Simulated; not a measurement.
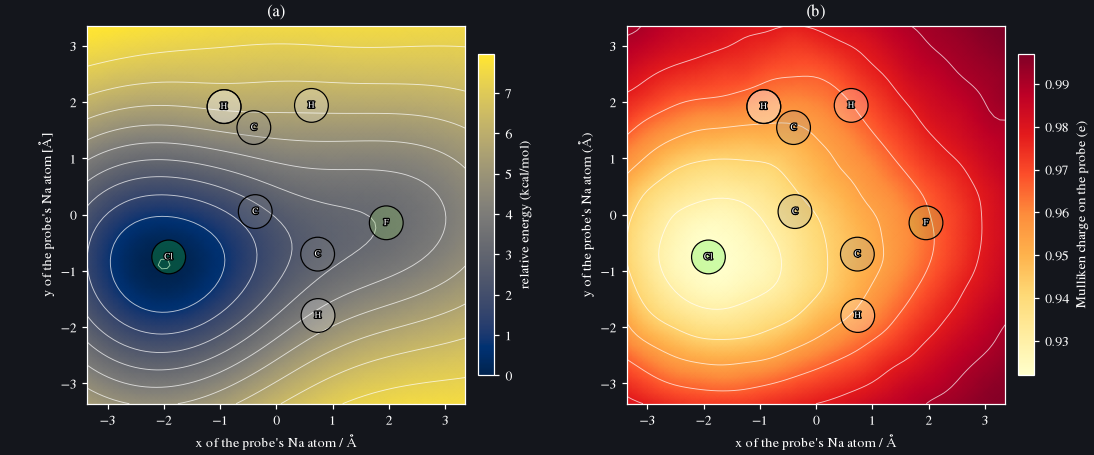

C₃H₄ClF (SMILES CC(Cl)=CF) with the probe Na+. The probe is moved over a plane parallel to the molecule's main plane, 3.59 Å above it. First axis: x of the probe's Na atom. Second axis: y of the probe's Na atom. Nothing is relaxed (molecule and probe rigid). The grid has 17 × 17 points. Points are written as (first, second). Energies are in kcal/mol, from the lowest grid point. The restricted reference is unstable at some or all points, so the energies there are unreliable. Method: RHF-MP2, frozen core/def2-SVP.

Panel (a) is the energy; panel (b) is the computed Mulliken charge on the probe, in e.

Drawn: a smooth colour map with a few white contour lines, labelled circles for the molecule's atoms, projected on the plane. Between grid points the surface is interpolated.

Question: How does the Mulliken charge on the probe vary over the map, and what is it at the lowest grid point?

Answer: Leaving out the highest fifth of the energies, it runs from 0.92 e at (−1.68 Å, −0.84 Å) [nearest 1 Cl at 3.60 Å] to 0.99 e at (3.36 Å, 2.10 Å). At the lowest grid point, (−2.10 Å, −0.84 Å) [nearest 1 Cl at 3.60 Å], it is 0.92 e.

```tsv
y of the probe's Na atom ↓, x of the probe's Na atom →	−2.94	−2.10	−1.26	−0.42	0.42	1.26	2.10	2.94
3.36	0.99	0.98	0.98	0.98	0.98	0.99	0.99	1.00
2.52	0.98	0.97	0.97	0.97	0.97	0.98	0.99	0.99
1.68	0.96	0.96	0.96	0.95	0.96	0.97	0.98	0.99
0.84	0.95	0.94	0.94	0.94	0.95	0.96	0.97	0.98
0.00	0.94	0.93	0.93	0.94	0.95	0.96	0.97	0.98
−0.84	0.93	0.92	0.92	0.93	0.94	0.95	0.97	0.98
−1.68	0.94	0.93	0.93	0.94	0.95	0.96	0.97	0.98
−2.52	0.96	0.95	0.95	0.96	0.96	0.97	0.98	0.99
−3.36	0.98	0.97	0.97	0.98	0.98	0.99	0.99	0.99
```

The table holds every second grid line.

The MP2/def2-SVP run behind this (10 atoms in its input) took 52 min (wall time) on one thread of Arm Neoverse N1. Command: `dft run input.yaml --threads 1 --pin off --max-ram 2560MiB --backend cpu --events-out ev --progress --plain --runs-dir out`. The host was shared, and the program was a development build.
